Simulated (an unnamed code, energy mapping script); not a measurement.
# CoTe in the NiAs structure: exchange couplings from total energies, part 2 of 2

Wanted: the magnetic order of CoTe in the NiAs structure, its couplings and an estimate of its ordering temperature, by PBE+U (3.5 eV).

PBE with U = 3.5 eV on Co d, ortho-atomic projectors; plane waves, U on orthogonalised atomic orbitals unless named otherwise, collinear spin, no spin–orbit coupling.

So far. Step 4 (Order 1: parallel, cell A of 4 atoms): The run ends ferromagnetic.

## 5. Compensated +− start in cell A (4 atoms)

This order reverses 2 of the 2 neighbours at 2.64 Å and 0 of the 6 neighbours at 4.16 Å, counted for an average magnetic atom.

Contents of input.yaml:

```yaml
crystal:
  lattice:
    - [4.161063523, 0.0, 0.0]
    - [-2.080531761, 3.603586718, 0.0]
    - [0.0, 0.0, 5.271396551]
  atoms:
    - { symbol: Co, position: [0.0, 0.0, 0.0], spin: 3.0 }
    - { symbol: Co, position: [0.0, 0.0, 0.5], spin: -3.0 }
    - { symbol: Te, position: [0.333333333, 0.666666667, 0.25] }
    - { symbol: Te, position: [0.666666667, 0.333333333, 0.75] }
magnetization:
  spin_polarized: true
kpoints:
  mp_grid: { grid: [7, 7, 5] }
hamiltonian:
  xc: pbe
  hubbard:
    sites:
      - { species: Co, l: d, u_eff: 3.5 }
      - { site: 0, l: d, u_eff: 3.5, starting_ns: [{ spin: up, occupation_matrix: co1_major }, { spin: down, occupation_matrix: co1_minor }] }
      - { site: 1, l: d, u_eff: 3.5, starting_ns: [{ spin: up, occupation_matrix: co2_minor }, { spin: down, occupation_matrix: co2_major }] }
    projectors: ortho-atomic
    occupation_matrices:
      co1_major:
        matrix:
          - [0.953, 0.0, 0.0, 0.0, 0.0]
          - [0.0, 0.963, 0.0, 0.0, -0.02]
          - [0.0, 0.0, 0.963, -0.02, 0.0]
          - [0.0, 0.0, -0.02, 0.95, 0.0]
          - [0.0, -0.02, 0.0, 0.0, 0.95]
      co1_minor:
        matrix:
          - [0.924, 0.0, 0.0, 0.0, 0.0]
          - [0.0, 0.41, 0.0, 0.0, -0.374]
          - [0.0, 0.0, 0.41, -0.374, 0.0]
          - [0.0, 0.0, -0.374, 0.698, 0.0]
          - [0.0, -0.374, 0.0, 0.0, 0.698]
      co2_major:
        matrix:
          - [0.953, 0.0, 0.0, 0.0, 0.0]
          - [0.0, 0.963, 0.0, 0.0, 0.02]
          - [0.0, 0.0, 0.963, 0.02, 0.0]
          - [0.0, 0.0, 0.02, 0.95, 0.0]
          - [0.0, 0.02, 0.0, 0.0, 0.95]
      co2_minor:
        matrix:
          - [0.924, 0.0, 0.0, 0.0, 0.0]
          - [0.0, 0.41, 0.0, 0.0, 0.374]
          - [0.0, 0.0, 0.41, 0.374, 0.0]
          - [0.0, 0.0, 0.374, 0.698, 0.0]
          - [0.0, 0.374, 0.0, 0.0, 0.698]
scf:
  occupations: { method: fermi_dirac, width: 0.05 }
output:
  eigenvalues: true
  write_density: true
  write_potential: true
  elf: true
  volumetric_format: npy
```

Run with:

```sh
> dft run input.yaml --threads 4 --pin off --max-ram 8192MiB --backend cpu --events-out ev --progress --plain --runs-dir out
```

Numbers of over 12 decimals in the logs are rounded to 6 here.

The program printed:

```text
[...]
Crystal: 4 atoms, lattice volume = 79.043 Å³
Basis set: ecut = 420 eV, 1535 PW (Γ)
Bands: 44, of which v1, the nominal top of the filled ones, is band 33 counted from 1 (32 counted from 0)
Symmetry: 12 space group operations
[...]
k-points: 32 of 245
[...]
Starting moments: Σ|m| = 6 μB on 2 of 4 sites
Starting magnetic order: altermagnet, g-wave, bulk spin-momentum locking; spin-degenerate planes through Γ normal to [0 0 1], [1 -1 0], [1 2 0], [2 1 0] of the run's lattice
[...]
SCF iter   1: F=—  HF=-24210.182954 eV  |F-HF|=—  |Δ(HF+E_count)|=         —  Δρ=1.38e-1 (↑1.38e-1 ↓1.38e-1)  dr2=2.46e1  dr2_m=7.97e0  M=-0.000 μB ∫|m|=2.775 μB  β_m=0.30  ethr=3.10e-3  ⟨swp⟩=6.0  Hψ=10579  notcnv=0  defer=33
[...]
SCF iter  17: F=-24208.650109 eV  HF=-24208.650109 eV  |F-HF|=1.87e-8  |Δ(HF+E_count)|=   4.88e-8  Δρ=3.53e-6 (↑2.82e-6 ↓3.53e-6)  dr2=3.17e-8  dr2_m=5.73e-10  M=-0.000 μB ∫|m|=3.637 μB  ethr=1.52e-10  ⟨swp⟩=9.0  Hψ=9649  notcnv=0
SCF 1 converged in 17 iterations: F = -24208.650109 eV  dr2 = 3.17e-8
[...]
SCF converged after 17 iterations
Magnetization: -0.0000 μB (33.0000 up, 33.0000 down)
Absolute magnetization: 3.6411 μB (∫|ρ↑−ρ↓|, with the PAW one-centre terms)
[...]
Per-site moments (μB) at R_I (Å): [(1.663184, 1.087226), (-1.663189, 1.087226), (9.077294822274447e-7, 1.130296), (9.07729482327196e-7, 1.130296)]
Free energy (F): -24208.650109 eV
[...]
Internal energy: -24208.632836 eV  (E = F + TS)
E sigma→0 (E₀):  -24208.641472 eV
Entropy (-TS):   -0.017273 eV (-4.318 meV/atom)
Fermi energy:    13.111162 eV
[...]
--- Specified on-site occupations, and those of the state reported ---
  electrons in the specified blocks: 15.8380 specified, 15.8096 found
[...]
--- Band table (eV; the first three rows and the last of 64) ---
  k-point 0 ↑: bands = [... 29 lower, 12.3405, 12.7574, 12.7574, 12.8494, 14.6653, 15.4140, 16.0418, 16.0418, ... 7 higher]
  k-point 1 ↑: bands = [... 29 lower, 12.0733, 12.4805, 13.0942, 13.0942, 13.6370, 15.9175, 16.1111, 16.1111, ... 7 higher]
  k-point 2 ↑: bands = [... 29 lower, 11.8599, 11.8599, 12.2218, 13.4173, 13.4173, 16.2650, 16.2650, 16.9481, ... 7 higher]
  k-point 31 ↓: bands = [... 29 lower, 11.2356, 11.5681, 11.7247, 13.1834, 13.4466, 16.1787, 16.5826, 18.4601, ... 7 higher]
Occupation matrices written to <dir>
```

Elapsed: 5.9 s, on 4 threads of Arm Neoverse V1, shared host; peak memory 0.53 GiB.

Spin moment in the sphere by atom:

```csv
atom,spin moment in the sphere (μB)
Co1,1.66
Co2,-1.66
Te3,0.00
Te4,0.00
```

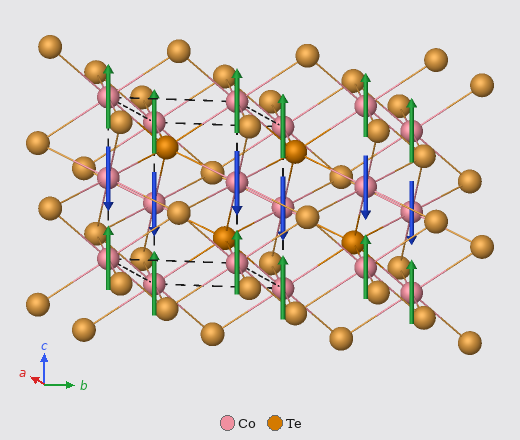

Spin moment in the sphere as arrows, the longest 1.66 μB. Up and down stand for the sign. Arrows give size and sign along the axis of quantisation, drawn up and down the page. The two directions have two colours. 1×2×1 cells are drawn. Some periodic images of atoms are drawn too.

The run ends antiferromagnetic, 223.35 meV a magnetic atom above the parallel order of its cell (energies taken at zero occupation width, not the printed F).

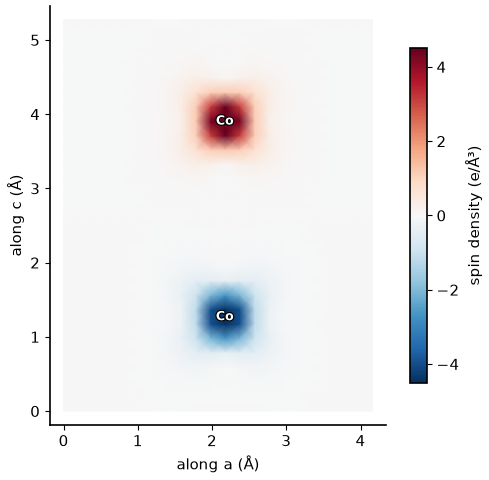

Spin density in the ac plane at fractional y = 0.000, with atoms of Co within 0.2 Å of it. The map starts off the cell's origin, so that atoms lie inside it.

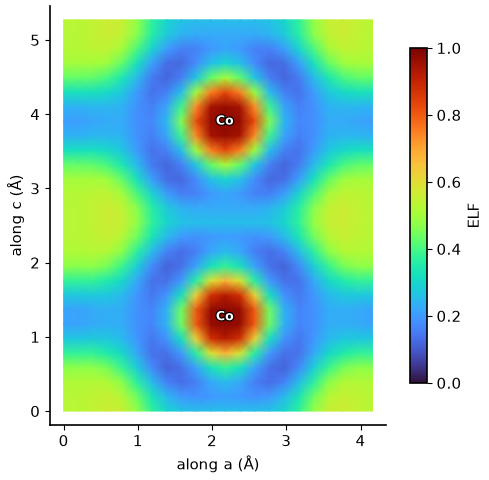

ELF in the ac plane at fractional y = 0.000, with atoms of Co within 0.2 Å of it. It is the smooth field of the valence electrons, not physical close to the nuclei. The map starts off the cell's origin, so that atoms lie inside it.

## 6. Run 3 (parallel; cell B, 8 atoms)

The parallel order again, as the reference for this cell.

Edit input.yaml of step 5 so:

```diff
@@ -2,10 +2,14 @@
   lattice:
-    - [4.161063523, 0.0, 0.0]
-    - [-2.080531761, 3.603586718, 0.0]
-    - [0.0, 0.0, 5.271396551]
+    - [-4.161063523, 0.0, 0.0]
+    - [0.0, 0.0, -5.271396551]
+    - [-1.0e-09, -7.207173436, 0.0]
   atoms:
+    - { symbol: Co, position: [0.5, 0.0, 0.5], spin: 3.0 }
     - { symbol: Co, position: [0.0, 0.0, 0.0], spin: 3.0 }
-    - { symbol: Co, position: [0.0, 0.0, 0.5], spin: -3.0 }
-    - { symbol: Te, position: [0.333333333, 0.666666667, 0.25] }
-    - { symbol: Te, position: [0.666666667, 0.333333333, 0.75] }
+    - { symbol: Co, position: [0.5, 0.5, 0.5], spin: 3.0 }
+    - { symbol: Co, position: [0.0, 0.5, 0.0], spin: 3.0 }
+    - { symbol: Te, position: [0.500000001, 0.75, 0.166666666] }
+    - { symbol: Te, position: [0.0, 0.75, 0.666666666] }
+    - { symbol: Te, position: [0.0, 0.25, 0.333333334] }
+    - { symbol: Te, position: [0.499999999, 0.25, 0.833333334] }
 magnetization:
@@ -13,3 +17,3 @@
 kpoints:
-  mp_grid: { grid: [7, 7, 5] }
+  mp_grid: { grid: [6, 5, 4] }
 hamiltonian:
@@ -20,3 +24,5 @@
       - { site: 0, l: d, u_eff: 3.5, starting_ns: [{ spin: up, occupation_matrix: co1_major }, { spin: down, occupation_matrix: co1_minor }] }
-      - { site: 1, l: d, u_eff: 3.5, starting_ns: [{ spin: up, occupation_matrix: co2_minor }, { spin: down, occupation_matrix: co2_major }] }
+      - { site: 1, l: d, u_eff: 3.5, starting_ns: [{ spin: up, occupation_matrix: co1_major }, { spin: down, occupation_matrix: co1_minor }] }
+      - { site: 2, l: d, u_eff: 3.5, starting_ns: [{ spin: up, occupation_matrix: co2_major }, { spin: down, occupation_matrix: co2_minor }] }
+      - { site: 3, l: d, u_eff: 3.5, starting_ns: [{ spin: up, occupation_matrix: co2_major }, { spin: down, occupation_matrix: co2_minor }] }
     projectors: ortho-atomic
@@ -55,5 +61 @@
   eigenvalues: true
-  write_density: true
-  write_potential: true
-  elf: true
-  volumetric_format: npy
```

The program printed:

```text
[...]
Crystal: 8 atoms, lattice volume = 158.087 Å³
Basis set: ecut = 420 eV, 3081 PW (Γ)
Bands: 87, of which v1, the nominal top of the filled ones, is band 66 counted from 1 (65 counted from 0)
Symmetry: 16 space group operations
[...]
k-points: 36 of 120
[...]
Starting moments: Σ|m| = 12 μB on 4 of 8 sites
[...]
k-point 1 ↑: bands = [... 62 lower, 11.3363, 11.3647, 11.4278, 11.9711, 12.2089, 13.3531, 13.5821, 14.1956, ... 17 higher]
  k-point 2 ↑: bands = [... 62 lower, 11.2249, 11.2249, 11.9614, 11.9614, 12.3681, 12.3681, 14.2061, 14.2061, ... 17 higher]
  k-point 35 ↓: bands = [... 62 lower, 12.7468, 12.7468, 15.4215, 15.4215, 15.6540, 15.6540, 15.6841, 15.6841, ... 17 higher]
Occupation matrices written to <dir>
[key lines of the parts left out:]
SCF converged after 17 iterations
Magnetization: 5.4366 μB (68.7183 up, 63.2817 down)
Free energy (F): -48418.181937 eV
Fermi energy:    13.154294 eV
```

Elapsed: 33 s, on 4 threads; peak memory 1.2 GiB; 2.1 min of CPU time.

The run ends ferromagnetic. For each magnetic atom its energy differs from the parallel run of the first cell by 2.93 meV, an error that one common reference would have brought in.

## 7. Order 4: compensated +−−+, cell B of 8 atoms

This order reverses 2 of the 2 neighbours at 2.64 Å and 4 of the 6 neighbours at 4.16 Å, counted for an average magnetic atom.

Edit input.yaml of step 6 so:

```diff
@@ -7,4 +7,4 @@
     - { symbol: Co, position: [0.5, 0.0, 0.5], spin: 3.0 }
-    - { symbol: Co, position: [0.0, 0.0, 0.0], spin: 3.0 }
-    - { symbol: Co, position: [0.5, 0.5, 0.5], spin: 3.0 }
+    - { symbol: Co, position: [0.0, 0.0, 0.0], spin: -3.0 }
+    - { symbol: Co, position: [0.5, 0.5, 0.5], spin: -3.0 }
     - { symbol: Co, position: [0.0, 0.5, 0.0], spin: 3.0 }
@@ -24,4 +24,4 @@
       - { site: 0, l: d, u_eff: 3.5, starting_ns: [{ spin: up, occupation_matrix: co1_major }, { spin: down, occupation_matrix: co1_minor }] }
-      - { site: 1, l: d, u_eff: 3.5, starting_ns: [{ spin: up, occupation_matrix: co1_major }, { spin: down, occupation_matrix: co1_minor }] }
-      - { site: 2, l: d, u_eff: 3.5, starting_ns: [{ spin: up, occupation_matrix: co2_major }, { spin: down, occupation_matrix: co2_minor }] }
+      - { site: 1, l: d, u_eff: 3.5, starting_ns: [{ spin: up, occupation_matrix: co1_minor }, { spin: down, occupation_matrix: co1_major }] }
+      - { site: 2, l: d, u_eff: 3.5, starting_ns: [{ spin: up, occupation_matrix: co2_minor }, { spin: down, occupation_matrix: co2_major }] }
       - { site: 3, l: d, u_eff: 3.5, starting_ns: [{ spin: up, occupation_matrix: co2_major }, { spin: down, occupation_matrix: co2_minor }] }
```

The program printed:

```text
[...]
Crystal: 8 atoms, lattice volume = 158.087 Å³
Basis set: ecut = 420 eV, 3081 PW (Γ)
Bands: 87, of which v1, the nominal top of the filled ones, is band 66 counted from 1 (65 counted from 0)
Symmetry: 8 space group operations
[...]
k-points: 36 of 120
[...]
Starting moments: Σ|m| = 12 μB on 4 of 8 sites
[...]
k-point 1 ↑: bands = [... 62 lower, 12.4106, 12.8901, 12.8973, 13.0488, 13.6332, 14.3124, 15.5747, 15.6215, ... 17 higher]
  k-point 2 ↑: bands = [... 62 lower, 12.6058, 12.6058, 13.0099, 13.0099, 13.8243, 13.8243, 15.7567, 15.7567, ... 17 higher]
  k-point 35 ↓: bands = [... 62 lower, 11.7661, 11.7661, 12.3670, 12.3670, 13.4655, 13.4655, 15.5868, 15.5868, ... 17 higher]
Occupation matrices written to <dir>
[key lines of the parts left out:]
SCF converged after 18 iterations
Magnetization: 0.0000 μB (66.0000 up, 66.0000 down)
Free energy (F): -48417.933583 eV
Fermi energy:    13.065128 eV
```

It took 19 s on 4 threads; peak memory 1.1 GiB.

The run ends antiferromagnetic, 60.23 meV a magnetic atom above the parallel order of its cell (energies taken at zero occupation width, not the printed F).

## 8. From energies to couplings

Each energy difference is a sum of couplings weighted by the pairs that the order reverses. A few near shells are fitted to the differences by least squares. Energies are those extrapolated to zero occupation width, not the free energies F.

The orders that converged (zero: parallel moments in the same cell):

```csv
order,atoms,energy (meV a magnetic atom),moments (μB),moments kept as typed,"opposed neighbours at 2.64, 4.16 Å"
parallel in cell A,4,0.00,1.63,yes,"0, 0"
compensated +− in cell A,4,223.35,1.66,yes,"2, 0"
parallel in cell B,8,0.00,1.63,yes,"0, 0"
compensated +−−+ in cell B,8,60.23,1.67,yes,"2, 4"
```

The Heisenberg fit (each pair counts twice, positive J is ferromagnetic):

```csv
pair,distance (Å),neighbours,J (meV)
Co–Co,2.64,2,55.8
Co–Co,4.16,6,-20.4
```

These orders cannot tell some unfitted shells from fitted ones: the value at 2.64 Å holds J(2.64) + 6 J(4.93) and the value at 4.16 Å holds J(4.16) − 2 J(4.93) + 2 J(6.72); other unfitted shells add to the values wholly or in part. No temperature is drawn.

## 9. Summary of results

* lowest order tried: parallel
* largest fitted value (a combination of shells), Co–Co at 2.64 Å: 55.8 meV

**Reading.** Of the orders tried, CoTe in the NiAs structure prefers parallel moments under PBE+U (3.5 eV). Orders that were not tried, spirals among them, may lie lower. The largest fitted value is 56 meV, at 2.64 Å. It is a combination of shells that these orders cannot split, so neither its size nor its sign can be laid on that pair alone. The orders also reverse pairs at 4.93 Å, which are not fitted, so the fitted values hold their part too. No fitted order reverses the pairs at 5.27 Å, so their coupling is unknown and is set to zero in the model. 2 energy differences fix 2 couplings with none to spare, so the fit tests nothing. In the fitted orders moments change by up to 2.8 % against the parallel run of the same cell, so their size stays put. Every order is gapless on its mesh at this level. In a metal exchange reaches farther, and a short model of fixed moments is less apt. With a near shell that the orders cannot separate, no temperature is given. The cell was built from a prototype and relaxed; a distortion that needs a larger cell, or another structure that the compound may prefer, is not captured.

[Logs and program files are shortened in this print: banners, set-up blocks, solver, clock and traceback lines can be left out without a mark of their own.]

[Logs are printed without paths, hosts, clocks, repeated set-up lines and the standing remarks that a program may print on its own settings, such as how far it seeks lower states.]

[Hosts, paths, dates, database ids (printed as entryN), source tags and the programs' standing remarks are cut or masked in the printed files.]

[Where a cell is said to come from a database of computed structures, the database is the Materials Project.]
